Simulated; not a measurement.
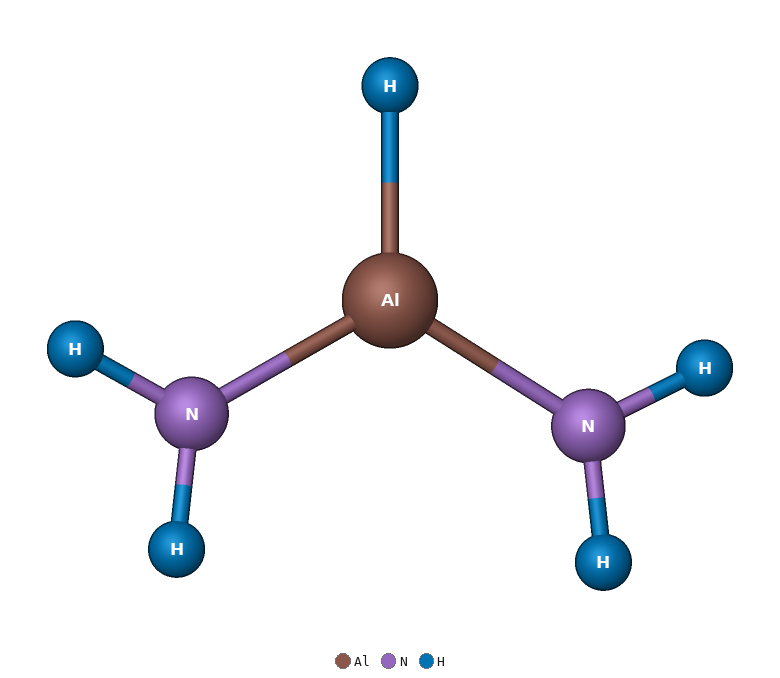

Sticks follow a distance rule. Harmonic vibrations computed with RKS PBE0-D4/def2-TZVP at a stationary point of the same level.

Minimum or transition state?

Answer. A minimum: no imaginary frequency, and the lowest mode lies at 203 cm⁻¹.

List the wavenumbers.

Answer. 18 modes: 203, 269, 350, 352, 377, 515, 536, 678, 718, 776, 886, 1564, 1573, 1947, 3615, 3615, 3704, 3704 cm⁻¹.

Timing: the PBE0-D4/def2-TZVP vibrational analysis behind this (8 atoms in its input) took 36 s (wall time) on 4 threads of Arm Neoverse V1. The host was shared with other jobs. The program was a development build.
